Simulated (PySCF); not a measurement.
## Electronic structure of C5H11BN2 (BMe2(nacnacH)) in real space

Input file:

```
{"job": {"kind": "uv", "xc": "CAM-B3LYP", "basis": "def2-SVPD", "ip": false, "nstates": 10}, "charge": 0, "multiplicity": 1}
B      0.506716    -0.011097     0.377011
C      0.460624    -0.031670     1.996728
H     -0.569679    -0.009201     2.392074
H      0.998494     0.830162     2.430079
H      0.949613    -0.933713     2.406150
C      2.010421    -0.013805    -0.227734
H      2.022899    -0.010782    -1.331557
H      2.584292    -0.896668     0.106060
H      2.583654     0.868388     0.109407
N     -0.292224     1.240163    -0.171211
C     -1.349098     1.218894    -0.946185
C     -1.940153     0.034735    -1.394299
C     -1.368995    -1.171346    -0.981415
N     -0.314126    -1.231383    -0.205298
H      0.051980     2.156307     0.092549
H     -1.781287     2.181194    -1.247163
H     -2.817984     0.051412    -2.035381
H     -1.815109    -2.117522    -1.311901
H      0.017201    -2.160599     0.026656
```

Launched as:

```sh
OMP_NUM_THREADS=1 python probes_run.py task.json out
```

Geometry: PBE0-D3(BJ)/def2-SVP.

All numbers below come from CAM-B3LYP/def2-SVPD, SCF density, gas phase in PySCF.

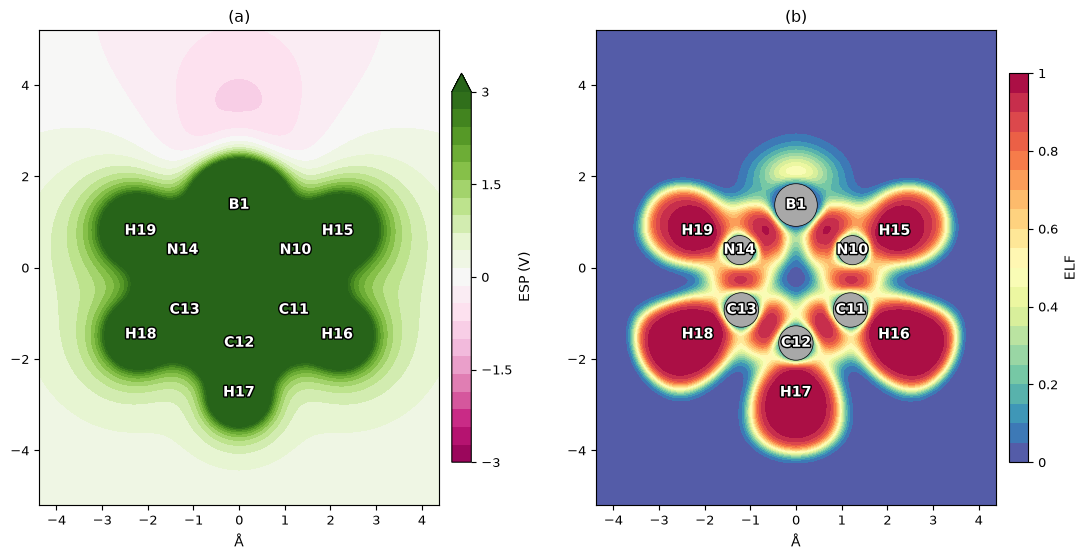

Figure 1. (a) electrostatic potential; (b) electron localisation function on the plane of atoms C11, C12 and C13. Grey discs cover the atomic cores in the ELF map.

Question: What does the map show?

Answer: The plane passes through B, N, C and H nuclei.
C–N (1.31 Å): the ELF peaks at about 0.90 between the atoms, as expected for localised, covalent bonding.
C–C (1.40 Å): the ELF peaks at about 0.95 between the atoms: localised, covalent bonding.
B–N (1.58 Å): the ELF peaks at about 0.95 between the atoms (a shared but strongly polarised pair).
N–H (1.01 Å): the ELF climbs to about 1 towards the hydrogen, as it does in any bond to H: an ordinary covalent bond to hydrogen.
C–H (1.09 Å): the ELF climbs to about 1 towards the hydrogen (a covalent bond by its length).
In this plane, outside the dense part of the molecule, the potential is most negative (−0.8 V) near C2, which lies off the plane.

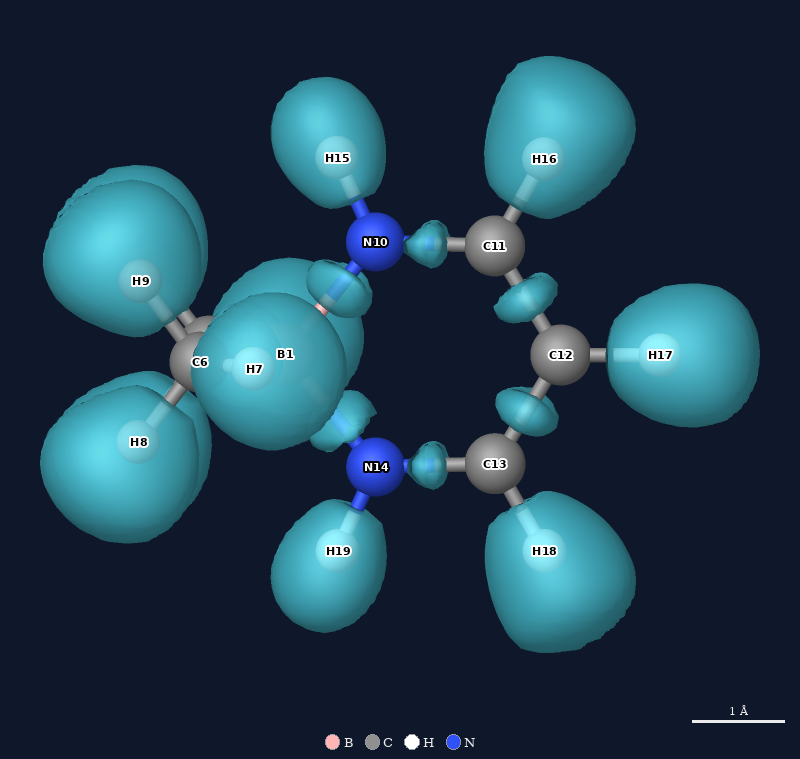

Figure 2. Isosurface of the electron localisation function at 0.85 (cyan), seen at a tilt. Only the valence region is drawn (cores and ρ < 0.01 e/Å³ removed).

Question: Identify the bonds, lone pairs and shells in this picture.

Answer: At this value the surface marks out two regions between bonded B–C atoms (shared pairs), two regions between bonded B–N atoms (shared pairs), two regions between bonded C–C atoms (shared pairs), two regions between bonded C–N atoms (shared pairs) and eleven regions around hydrogen nuclei.

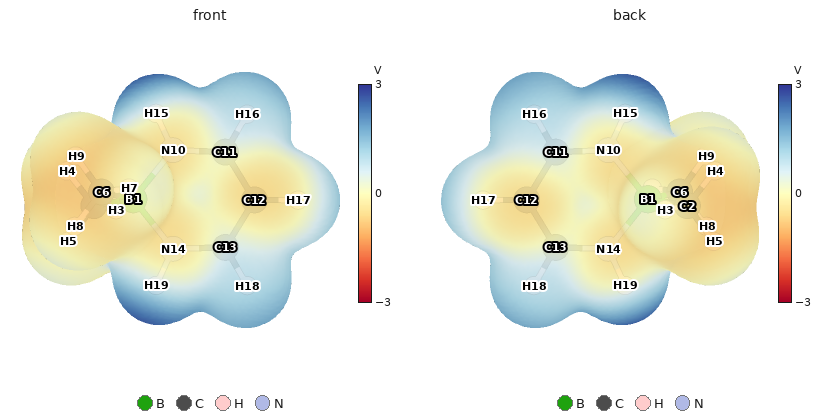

Figure 3. The molecular electrostatic potential painted on the density surface at 0.004 e/bohr³, seen from the front and from behind; red is negative and blue positive.

Question: Where is the surface potential most negative and most positive?

Answer: The most negative region (about −0.8 V, or −18 kcal/mol for a unit charge) lies over C2 and C6, the most positive (about +2.5 V, or +58 kcal/mol for a unit charge) over H15 and H19.

Question: What dipole moment does the calculation give?

Answer: Its dipole moment is 2.63 D.

Cost: the TDDFT CAM-B3LYP/def2-SVPD run behind this (19 atoms in its input) needed 73 s (wall time) on one thread of Arm Neoverse V2, with a peak memory of 1.2 GiB. The host was shared, so the time is rough.
